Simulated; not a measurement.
**Single-point calculation of LaSe**

LaSe (2 atoms in the cell), computed with DFT PBE, spin-orbit coupling, plane waves, PAW.

It belongs to a series of runs on one base structure; here: states of the whole zone by energy, transport at constant relaxation time.

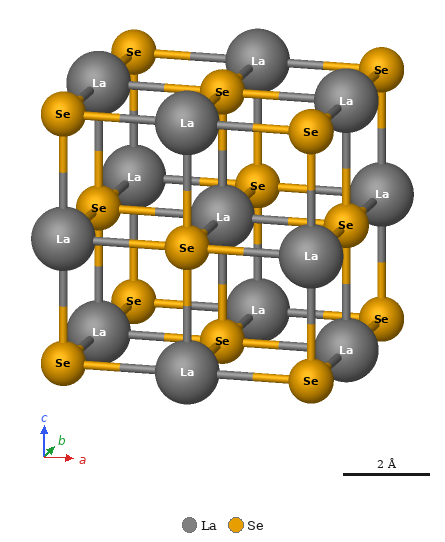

The structure as given in the input (ball-and-stick view of the cell 4 times as large as that of the calculation, set on its symmetry axes, seen slightly off an axis).

## Results in brief

| quantity | value |
| --- | --- |
| outcome | converged |
| space group (tolerance 0.01 Å) | Fm-3m (225) |
| electrons treated | 27 |
| free energy | −11728.6242 eV |
| Fermi energy | 12.289 eV |
| gap on the k-point mesh | none (metallic) |
| net moment of the cell | 0.00 μB |
| integrated absolute moment | 0.00 μB |
| pressure | 2.13 GPa |
| largest force (length of the vector) | under 0.001 eV/Å |
| hardware | 4 threads of Intel Xeon (Sapphire Rapids), 64 GiB of memory available, shared host |
| wall time | 4.1 min (CPU time 16 min) |
| peak memory | 1.2 GiB |

## The input
```yaml
crystal:
  lattice:
    - [0.0, 3.0240000793, 3.0240000793]
    - [3.0240000793, 0.0, 3.0240000793]
    - [3.0240000793, 3.0240000793, 0.0]
  atoms:
    - { symbol: La, position: [0.5, 0.5, 0.5] }
    - { symbol: Se, position: [0.0, 0.0, 0.0] }
basis:
  ecutwfc: 420
  ecutrho_ratio: 4
kpoints:
  mp_grid: { grid: [8, 8, 8] }
hamiltonian:
  xc: pbe
scf:
  occupations: { method: gaussian, width: 0.05 }
output:
  forces: true
  stress: true
  eigenvalues: true
  populations: true
  hubbard: { sites: [{ species: La, l: f }] }
  states_by_energy: { minimum_broadening: 0.05 }
magnetization:
  noncollinear: true
  spin_orbit: true
```

Run as:
```bash
dft run input.yaml --threads 4 --pin off --max-ram 9216MiB --backend cpu --events-out ev --progress --plain --runs-dir out
```

## Log
```
La: projections on atomic orbitals take those of the free atom [Kr 4d10] 4f0 5s2 5p6 5d1 6s2, of charge +0.00 (hamiltonian.pseudopotentials.projection_atoms); the dataset's partial waves leave at most 8.5e-6 of an orbital's norm unspanned inside its sphere
Engine: dft, x86_64-unknown-linux-gnu
Pseudopotentials: kind: paw_fr
Pseudopotential: La, paw_fr, valence charge 11, recommended cutoff 420 eV (normal), La.paw#standard-fr
Pseudopotential: Se, paw_fr, valence charge 16, recommended cutoff 420 eV (normal), Se.paw#standard-fr
Functional definition: PBE
  parameter kappa = 0.804
  parameter beta = 0.06672455060314922
  exchange = pbe_x(kappa = kappa, mu = beta*pi^2/3)
  correlation = pbe_c(beta = beta)
non-collinear run that drives no moment, with spin-orbit: no starting moment large enough to seed its density (crystal.atoms[].spin), no starting occupations that ask for one, no magnetisation constraint and no magnetic field, so the semilocal B_xc is pinned to zero
Crystal: 2 atoms, lattice volume = 55.306 Å³
Basis set: ecut = 420 eV, 1067 PW (Γ), exchange–correlation on 60×60×60 points (8 copies of the dense FFT grid, shifted against one another)
Bands: 36, of which v1, the nominal top of the filled ones, is band 27 counted from 1 (26 counted from 0)
Symmetry: 48 space group operations + 48 with time reversal
Magnetic group: BNS 225.117 (UNI 1619), of the structure as read, at distance tolerance 3.8e-5 Å
k-points: 29 of 512
Projection manifold: j_resolved (fully-relativistic pseudo-atomic orbitals)
Non-local potential: La, projectors of the file, l = 0: 3, l = 1: 4, l = 2: 4, l = 3: 6
Non-local potential: Se, projectors of the file, l = 0: 2, l = 1: 4, l = 2: 6, l = 3: 2
PAW form: soft (Blöchl's): semilocal exchange-correlation on the pseudo side does not see the compensation charge
PAW one-centre angular grid: La, 590 points (default); XC on 64 Gauss nodes
PAW one-centre angular grid: Se, 590 points (default); XC on 96 Gauss nodes
Initial density: superposition of atomic densities (chi_scale 0.1, normalization cell, long waves kept (reshape's long-wave potential 0.00 eV rms))
Initial wavefunctions: pseudopotential atomic-orbital guess
Functional: x = pbe(κ = 0.804, μ = 0.2195149727645171), c = pbe(β = 0.06672455060314922)
SCF iter   1: F=—  HF=-11729.844380 eV  |F-HF|=—  |Δ(HF+E_count)|=         —  Δρ=6.21e-2  dr2=4.40e0  dr2_m=0.00e0 (ungated)  ethr=3.10e-3  |M|=0.00e0 ∫|m|=0.00e0 μB  |m|>n=0.0e0 m-floor=0.0e0 τ_xc=0.0e0  β_m=0.30  ⟨swp⟩=4.2  Hψ=2304  notcnv=0
preconditioner: auto → Kerker (q_TF=auto, 2.421 Å⁻¹)  [metal: Δε(μ)=0.026 eV  Ē_g=10.391 eV  σ=0.050 eV  W_gap=0.28  n_scr=14 (ndim 8)  ℏωp=19.3 eV  f_vac=0.000  D(μ)=3.03/eV (n_scr^D=26)]
spin=Noncollinear: Kerker preconditioning applied to the charge; magnetization (m_x, m_y, m_z) channels mix plain (no charge-response kernel on spin).
SCF iter   2: F=—  HF=-11729.099838 eV  |F-HF|=—  |Δ(HF+E_count)|=   7.45e-1  Δρ=3.59e-2  dr2=1.35e0  dr2_m=0.00e0 (ungated)  ethr=3.10e-3  |M|=0.00e0 ∫|m|=0.00e0 μB  |m|>n=0.0e0 m-floor=0.0e0 τ_xc=0.0e0  β_m=0.44  ⟨swp⟩=3.9  Hψ=1012  notcnv=0  defer=76
SCF iter   3: F=—  HF=-11728.708859 eV  |F-HF|=—  |Δ(HF+E_count)|=   3.91e-1  Δρ=1.58e-2  dr2=1.94e-1  dr2_m=0.00e0 (ungated)  ethr=3.10e-3  |M|=0.00e0 ∫|m|=0.00e0 μB  |m|>n=0.0e0 m-floor=0.0e0 τ_xc=0.0e0  β_m=0.57  ⟨swp⟩=3.8  Hψ=835  notcnv=0  defer=76
SCF iter   4: F=—  HF=-11728.625550 eV  |F-HF|=—  |Δ(HF+E_count)|=   8.33e-2  Δρ=4.28e-3  dr2=6.66e-3  dr2_m=0.00e0 (ungated)  ethr=7.19e-4  |M|=0.00e0 ∫|m|=0.00e0 μB  |m|>n=0.0e0 m-floor=0.0e0 τ_xc=0.0e0  β_m=0.78  ⟨swp⟩=4.1  Hψ=951  notcnv=0  defer=88
SCF iter   5: F=—  HF=-11728.624169 eV  |F-HF|=—  |Δ(HF+E_count)|=   1.38e-3  Δρ=7.70e-4  dr2=5.60e-4  dr2_m=0.00e0 (ungated)  ethr=2.47e-5  |M|=0.00e0 ∫|m|=0.00e0 μB  |m|>n=0.0e0 m-floor=0.0e0 τ_xc=0.0e0  β_m=0.87  ⟨swp⟩=3.5  Hψ=934  notcnv=0  defer=92
SCF iter   6: F=—  HF=-11728.624213 eV  |F-HF|=—  |Δ(HF+E_count)|=   4.38e-5  Δρ=3.53e-4  dr2=1.12e-4  dr2_m=0.00e0 (ungated)  ethr=2.07e-6  |M|=0.00e0 ∫|m|=0.00e0 μB  |m|>n=0.0e0 m-floor=0.0e0 τ_xc=0.0e0  β_m=0.94  ⟨swp⟩=2.0  Hψ=597  notcnv=0  defer=92
SCF iter   7: F=—  HF=-11728.624214 eV  |F-HF|=—  |Δ(HF+E_count)|=   1.23e-6  Δρ=1.20e-4  dr2=9.18e-6  dr2_m=0.00e0 (ungated)  ethr=4.15e-7  |M|=0.00e0 ∫|m|=0.00e0 μB  |m|>n=0.0e0 m-floor=0.0e0 τ_xc=0.0e0  β_m=0.89  ⟨swp⟩=2.3  Hψ=862  notcnv=0  defer=92
SCF iter   8: F=—  HF=-11728.624210 eV  |F-HF|=—  |Δ(HF+E_count)|=   3.92e-6  Δρ=2.86e-5  dr2=5.04e-7  dr2_m=0.00e0 (ungated)  ethr=3.40e-8  |M|=0.00e0 ∫|m|=0.00e0 μB  |m|>n=0.0e0 m-floor=0.0e0 τ_xc=0.0e0  β_m=0.95  ⟨swp⟩=2.0  Hψ=900  notcnv=0  defer=92
SCF iter   9: F=-11728.624210 eV  HF=-11728.624210 eV  |F-HF|=6.67e-9  |Δ(HF+E_count)|=   2.11e-8  Δρ=4.85e-6  dr2=9.29e-9  dr2_m=0.00e0 (ungated)  ethr=3.70e-10  |M|=0.00e0 ∫|m|=0.00e0 μB  |m|>n=0.0e0 m-floor=0.0e0 τ_xc=0.0e0  ⟨swp⟩=13.7  Hψ=3269  notcnv=0
SCF 1 converged in 9 iterations: F = -11728.624210 eV  dr2 = 9.29e-9
  greatest PAW one-centre occupation: 0.999 electrons in one spin orbital (limit 2), on the Se atom at site 1 (counted from 0), in its partial waves of l = 2
NSCF: frozen V_eff on 8 k-points
SCF converged after 9 iterations
Magnetization: |M| = 0.0000 μB,  M = (+0.0000, +0.0000, +0.0000) μB
Absolute magnetization: 0.0000 μB (∫|m|)
  site 0: m = (+0.0000, +0.0000, +0.0000) μB, |m| = 0.0000 μB  (R = 1.25 Å)
  site 1: m = (+0.0000, +0.0000, +0.0000) μB, |m| = 0.0000 μB  (R = 1.25 Å)
Free energy (F): -11728.624210 eV
Harris-Foulkes:  -11728.624210 eV  (|F-HF|=6.67e-9)
Internal energy: -11728.621994 eV  (E = F + TS)
E sigma→0 (E₀):  -11728.623102 eV
Entropy (-TS):   -0.002216 eV (-1.108 meV/atom)
Fermi energy:    12.289097 eV
--- Per-component energies (eV) ---
  E_band       = -374.780054
  E_kinetic    = 313.130758
  E_local      = -2803.140117  (includes V_loc(G=0)·N_el)
  E_nonlocal   = -499.375459
  E_hartree    = 1353.944469
  E_xc         = -244.943379
  E_vxc        = -247.701726  (∫ρ·V_xc dr)
  E_paw        = -7333.919880  (= ΣΔE_a)
  E_vpaw       = 154.417355  (= ΣTr[D̂ρ^β])
  E_aug_tail   = -0.000621  (compensation charges beyond the density's cutoff)
  E_ewald      = -2514.317766
  E_smearing   = -0.002216  (= −TS)
  E_closure    = 0.000000  (closes the sum)
  Σ components = -11728.624210   (vs F -11728.624210, Δ=0.00e0)
--- Forces (eV/Å), atoms counted from 1 ---
  atom   1  La     0.00000000     0.00000000    -0.00000000
  atom   2  Se     0.00000000    -0.00000000     0.00000000
  max |Σ_I F_I| component: 6.68e-29 eV/Å
--- Stress (GPa, compression-positive) ---
        2.128126      -0.000000      -0.000000
        0.000000       2.128126       0.000000
       -0.000000      -0.000000       2.128126
  P = ⅓ Tr σ = 2.1281 GPa (21.281 kbar)
--- Band table (eV; the first three rows and the last of 29) ---
  k-point 0: bands = ["-36.7101", "-36.7101", "-36.7101", "-36.7101", "-35.8187", "-35.8187", "-35.8187", "-35.8187", "-35.8131", "-35.8131", "-20.9234", "-20.9234", "-6.2507", "-6.2507", "-3.8008", "-3.8008", "-3.8008", "-3.8008", "-1.8759", "-1.8759", "9.0389", "9.0389", "9.4711", "9.4711", "9.4711", "9.4711", "12.3696", "12.3696", "12.3696", "12.3696", "12.4611", "12.4611", "13.3112", "13.3112", "13.3112", "13.3112"]
  k-point 1: bands = ["-36.7101", "-36.7101", "-36.7101", "-36.7101", "-35.8187", "-35.8187", "-35.8187", "-35.8187", "-35.8131", "-35.8131", "-20.9157", "-20.9157", "-6.2918", "-6.2918", "-3.9809", "-3.9809", "-3.8065", "-3.8065", "-1.6140", "-1.6140", "8.6224", "8.6224", "8.9909", "8.9909", "9.1242", "9.1242", "12.3575", "12.3575", "12.5848", "12.5848", "12.6371", "12.6371", "13.5832", "13.5832", "13.5981", "13.5981"]
  k-point 2: bands = ["-36.7101", "-36.7101", "-36.7100", "-36.7100", "-35.8187", "-35.8187", "-35.8187", "-35.8187", "-35.8131", "-35.8131", "-20.8972", "-20.8972", "-6.3966", "-6.3966", "-4.2886", "-4.2886", "-3.8202", "-3.8202", "-1.0961", "-1.0961", "7.6897", "7.6897", "8.3292", "8.3292", "8.5041", "8.5041", "12.4911", "12.4911", "13.0818", "13.0818", "13.1185", "13.1185", "13.8020", "13.8020", "13.8410", "13.8410"]
  k-point 28: bands = ["-36.7100", "-36.7100", "-36.7100", "-36.7100", "-35.8187", "-35.8187", "-35.8187", "-35.8187", "-35.8130", "-35.8130", "-20.8539", "-20.8539", "-6.5113", "-6.5113", "-4.2828", "-4.2828", "-4.2247", "-4.2247", "-1.2228", "-1.2228", "7.7427", "7.7427", "8.5298", "8.5298", "8.6140", "8.6140", "12.7242", "12.7242", "12.7630", "12.7630", "13.7179", "13.7179", "13.8886", "13.8886", "13.9426", "13.9426"]
--- Löwdin populations: 2 sites ---
  site symbol       q [e]
     0     La     10.8019
     1     Se     16.1466
  spilling = 0.001908 (of n_electrons = 27.000000)
--- Occupation matrices: 1 shell (Löwdin-built; ε = 2.00e-2, provisional) ---
  La0 f_4F: site group Oh (m-3m)
  La0 f_4F spinor Tr n = 0.2540  λ = 0.011 0.011 0.012 0.012 0.012 0.012 0.014 0.014 0.023 0.023 0.027 0.027 0.027 0.027  [14× z3 0.14 (T1u 0.43) G3/2u(0.57)]
  Tr n, λ and their labels are of the run-group-symmetrised matrices; stabiliser: 96 of 96 elements of G0×{1,Θ} (closed), max defect 1.2e-16 at τ = 4.2e-3
```

## File populations.tsv
```
# site	symbol	l	j	q
# orbitals = lowdin
# n_electrons = 27.000000
# spilling = 0.001908
# projection_atom_La: [Kr 4d10] 4f0 5s2 5p6 5d1 6s2
0	La	0_5S	0.5	1.956559
0	La	0_6S	0.5	0.388244
0	La	1_5P	0.5	1.992400
0	La	1_5P	1.5	3.979642
0	La	2_5D	1.5	0.915744
0	La	2_5D	2.5	1.315326
0	La	3_4F	2.5	0.117792
0	La	3_4F	3.5	0.136207
1	Se	0_4S	0.5	1.659258
1	Se	1_4P	0.5	1.519857
1	Se	1_4P	1.5	2.967609
1	Se	2_3D	1.5	3.999924
1	Se	2_3D	2.5	5.999917
```

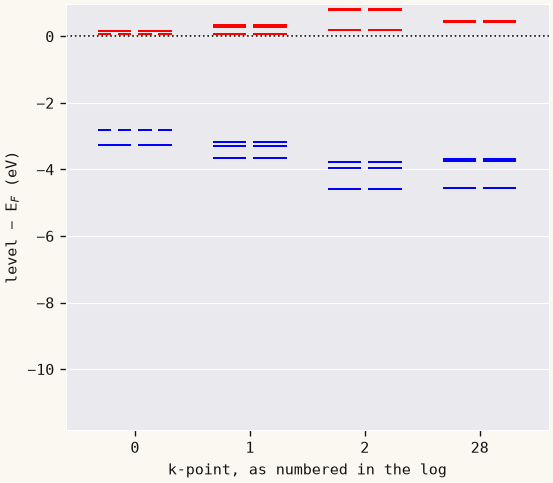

Kohn–Sham levels near the Fermi level (dotted) at the few k-points that the log prints; levels within 0.02 eV of each other stand side by side. The system is metallic on the full mesh.
